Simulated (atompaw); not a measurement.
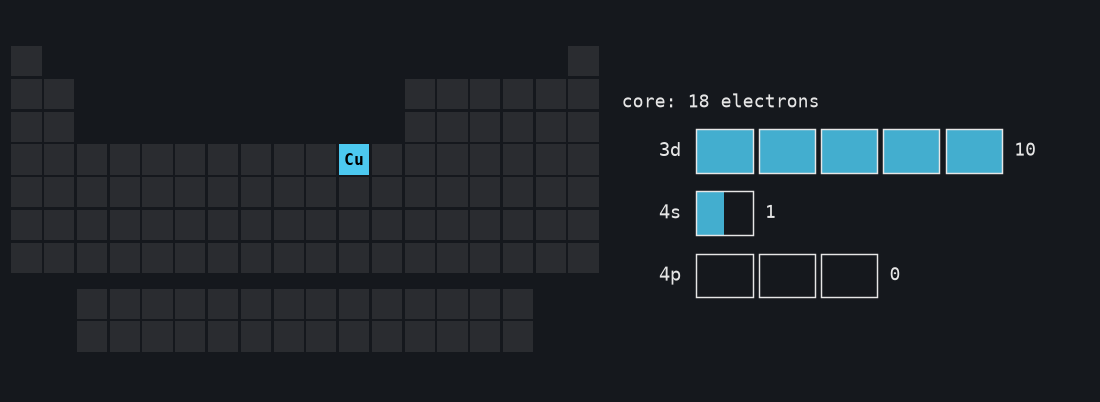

Left, the place of copper in the periodic table; right, the valence shells of the reference configuration: a box for each of the 2l + 1 orbitals, shaded by the share of the shell that is filled, with the electron count at the right.

# Pseudopotential generation, with input and output: Cu

- system: copper (Cu, Z = 29), core [Ar], reference valence 3d10 4s1 4p0, valence charge 11.
- method: PAW (atompaw) potential, PBEsol, scalar-relativistic, made with atompaw 4.2.0.5

Summary:

- outcome: generated, with a spurious state above the valence levels
- cutoffs needed: 180 Ry and 300 Ry (the cutoffs, on a coarse ladder, from which the occupation-weighted sum of valence levels, in a spherical-Bessel basis at the reference potential, stays within 10 and 1 mRy of its value at 400 Ry); ghost states and empty shells don't enter this sum
- ghost test: no ghost state below the valence levels in the s, p, d, f channels (spherical-Bessel basis up to 400 Ry, 20 bohr box)
- lowest eigenvalue of the overlap operator S in a Bessel basis (separate test): 0.063 (s channel)
- overlap eigenvalues printed by atompaw (projector basis): 0.0225, 0.325, 1.21, 9.67, 25.2, 786
- share of each valence orbital outside the PAW sphere: 4s 40 %, 4p 80 %, 3d 2 %
- clearest signs, in the scattering phases, of states that the all-electron atom lacks: s near 1.1 Ry
- range over which the phases arctan(r u′/u) at the test radius agree within 0.05 rad (a looser test near the poles than one of phase shifts): s: up to about 1.0 Ry; p: up to about 3.5 Ry; d: up to about 4.1 Ry
- valence energy, all-electron and PAW: −210.2254 and −210.2257 Ry
- hardware: 1 CPU thread, shared host
- wall time: 6.4 s

Remarks:

The Bessel test looks below the valence levels only. The scattering phases show an s state near 1.1 Ry, 1.4 Ry above the channel's reference energy, that the all-electron atom lacks, which is too close to the valence region for the potential to be used.

Input:
```
Cu 29
GGA-PBESOL scalarrelativistic loggrid 1500 logderivrange -2 5 176
4 4 3 0 0 0
4 0 1
4 1 0
0 0 0
c
c
c
v
c
c
v
v
2
3.00 2.75 2.70 2.52
y
0.1
n
y
2.5
n
y
0.3
n
custom rrkj vanderbiltortho sinc
3 -0.5 ultrasoft
3.00
1.75
3.00
3.00
0.90
0.90
```

The lines that ask for output files, and the closing END, are left off the end of the input.

Run as:
```bash
atompaw < Cu.input > Cu.log
```

Log:
```
 Completed calculations for Cu (AE)

 Exchange-correlation type: GGA, Perdew-Burke-Ernzerhof modified (PBEsol)

 Radial integration grid is logarithmic
 r0 =   2.8831811E-04 h =   8.3612251E-03   n =      1500 rmax =   8.0000000E+01

 Scalar relativistic calculation

 AEatom converged in  38 iterations
   nz     =  29.00
   delta  =       1.221708528794E-16

 All Electron Orbital energies:
  n  l      occupancy      energy
  1  0      2.0000000E+00 -6.4994694E+02
  2  0      2.0000000E+00 -7.8015014E+01
  3  0      2.0000000E+00 -8.4085999E+00
  4  0      1.0000000E+00 -3.3873043E-01
  2  1      6.0000000E+00 -6.7355992E+01
  3  1      6.0000000E+00 -5.2918638E+00
  4  1      0.0000000E+00 -4.6764102E-02
  3  2      1.0000000E+01 -3.7190131E-01

 Total energy
   Total                    :    -3306.98088775120368

 ---
 Completed calculations for Cu (SC)

 Exchange-correlation type: GGA, Perdew-Burke-Ernzerhof modified (PBEsol)

 Radial integration grid is logarithmic
 r0 =   2.8831811E-04 h =   8.3612251E-03   n =      1500 rmax =   8.0000000E+01

 Scalar relativistic calculation

 SCatom converged in   3 iterations
   nz     =  29.00
   delta  =       6.791590423438E-19

 Valence Electron Orbital energies:
  n  l      occupancy      energy
   4  0      1.0000000E+00 -3.3873043E-01
   4  1      0.0000000E+00 -4.6764102E-02
   3  2      1.0000000E+01 -3.7190131E-01

 Total energy
   Total                    :    -3306.98088775119550
   Valence                  :     -210.22539271819178

 PAW parameters:
       lmax =            2
         rc =    3.0172157082819684
        irc =         1108
   rc_shape =    2.7520656460152946
    rc_vloc =    2.7064222424526152
    rc_core =    2.5312933729013234
   Vloc: Non norm-conserving form with l= 3;e=  -5.0000E-01
   Projector type: RRKJ pseudization + Vanderbilt ortho.
   Sinc^2 compensation charge shape zeroed at   2.7521E+00

 Number of basis functions     6
 No.   n  nodes  l      Energy         Cp coeff         Occ
  1    4    3    0   -0.3387304E+00 -0.5659049E+01  0.1000000E+01
  2  999    4    0    0.1000000E+00 -0.9386811E+00  0.0000000E+00
  3    4    2    1   -0.4676410E-01  0.7665007E+02  0.0000000E+00
  4  999    3    1    0.2500000E+01  0.1528385E+01  0.0000000E+00
  5    3    0    2   -0.3719013E+00 -0.2415138E+02  0.1000000E+02
  6  999    1    2    0.3000000E+00 -0.5170069E+02  0.0000000E+00

 Eigenvalues of overlap operator (in the basis of projectors):
    1        2.24970245E-02
    2        3.25465125E-01
    3        1.21382218E+00
    4        9.66778238E+00
    5        2.52308597E+01
    6        7.85760551E+02

 Orbital leakage outside PAW augmentation regions
   orb  is_core?  %out_of_sphere
   1 0    T           0.00
   2 0    T          -0.00
   3 0    T           0.00
   4 0    F          39.56
   2 1    T           0.00
   3 1    T           0.00
   4 1    F          80.09
   3 2    F           2.09

 Summary of PAW energies
   Total valence energy     :   -210.22572962645572
   Smooth energy            :     80.49760157804874
   One center               :   -290.72333120450446
   Smooth kinetic           :    105.34944022314576
   Vloc energy              :    -16.08303661295312
   Smooth exch-corr         :    -12.17001954220801
   One-center xc            :   -120.12912006873624
```

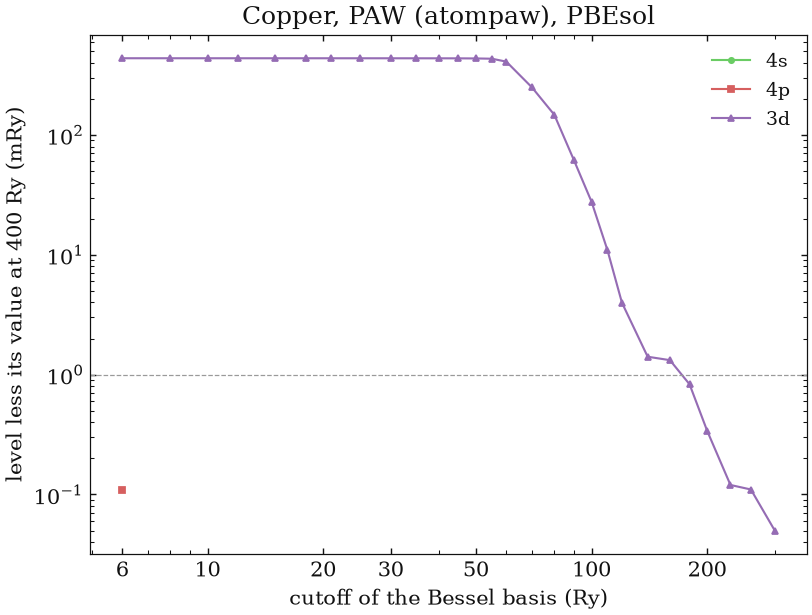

The pseudo-atom Hamiltonian at the reference potential is diagonalised in spherical Bessel functions (20 bohr box) up to the cutoff. Curves: distance of each valence level from its value at 400 Ry.

- Cutoffs for 10 and 1 mRy in the occupation-weighted sum of levels: 180 Ry and 300 Ry, on the ladder of cutoffs that was run.
- Cutoffs from which each level stays within 1 mRy: 4s: 6 Ry or less; 4p: 6 Ry or less; 3d: 180 Ry.
- Hardest occupied shell: 3d: its level needs 180 Ry to come within 1 mRy, against 6 Ry or less for 4s.

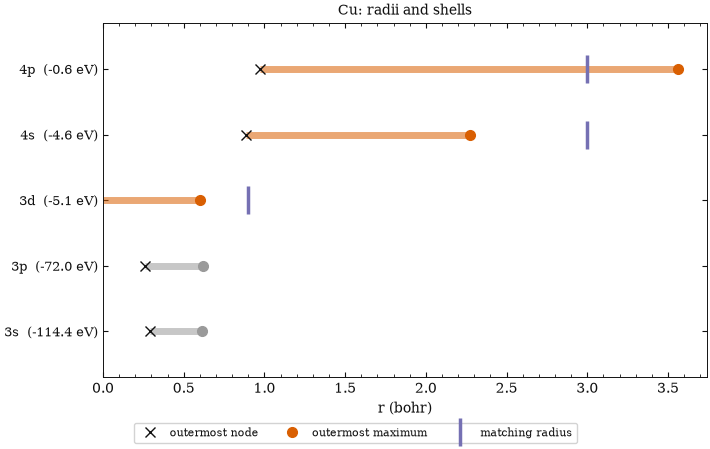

Outer shells of the all-electron reference atom: each bar runs from the outermost node (or the nucleus) to the outermost maximum of u(r); the tick is the radius chosen for the pseudo-wave. Shells without a tick have no pseudo-wave of their own. Levels, nodes and maxima are from ld1.x, scalar-relativistic.

- Radii against the shells: 3d: 0.90 bohr, outside the maximum; 4s: 3.00 bohr, outside the maximum; 4p: 3.00 bohr, between node and maximum.

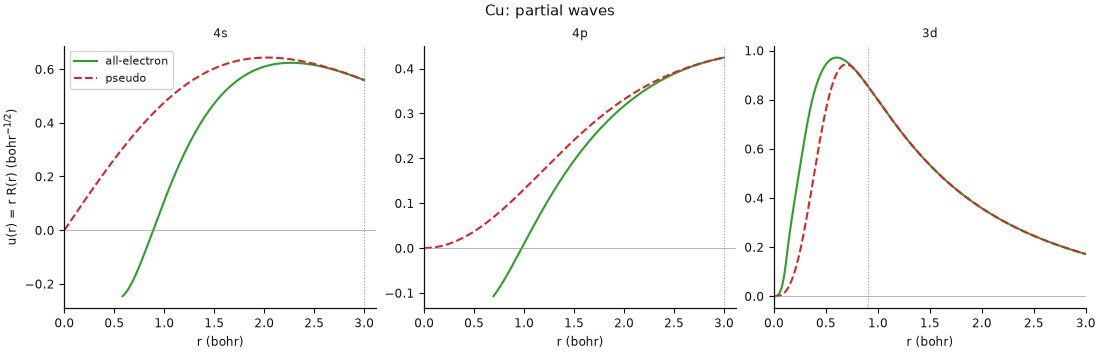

Pseudo-waves (dashed) against the all-electron radial functions (solid). Dotted lines mark the matching radii. The innermost oscillations of some all-electron curves aren't drawn. Pseudo-waves: 4s has no node; 4p has no node; 3d has no node.

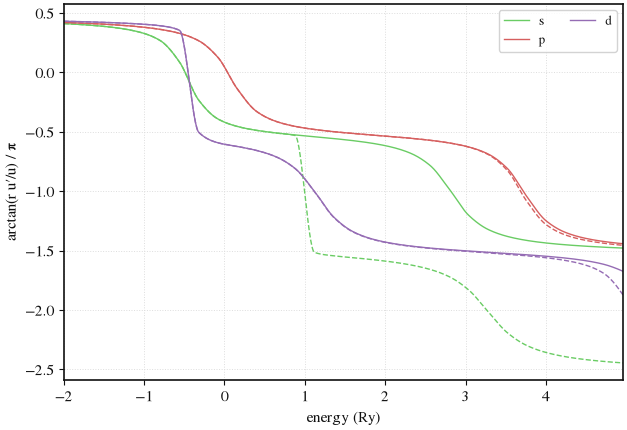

Unwrapped phase arctan(r u′/u) in units of π against energy, all-electron (solid) and pseudo (dashed); the pseudo phase is matched to the all-electron one at the reference energy. Here u = r R(r). A near-vertical step is a level narrower than the spacing of the points behind the curves.

- Range over which the phases agree within 0.05 rad: s: up to about 1.0 Ry; p: up to about 3.5 Ry; d: up to about 4.1 Ry.
- First channel to depart above its reference energy: the s channel: its phase error passes 0.05 rad 1.3 Ry above its reference energy, against 3.5 Ry for p.
- Ghost states: Going away from the reference energies, the phases part by more than π/2 in: s at about 1.0 Ry (above its reference energy, pseudo phase lower). Such a step is either a state that only one of the two atoms has or an ordinary level shifted in energy. The separate test gives: no ghost state below the valence levels in the s, p, d, f channels.
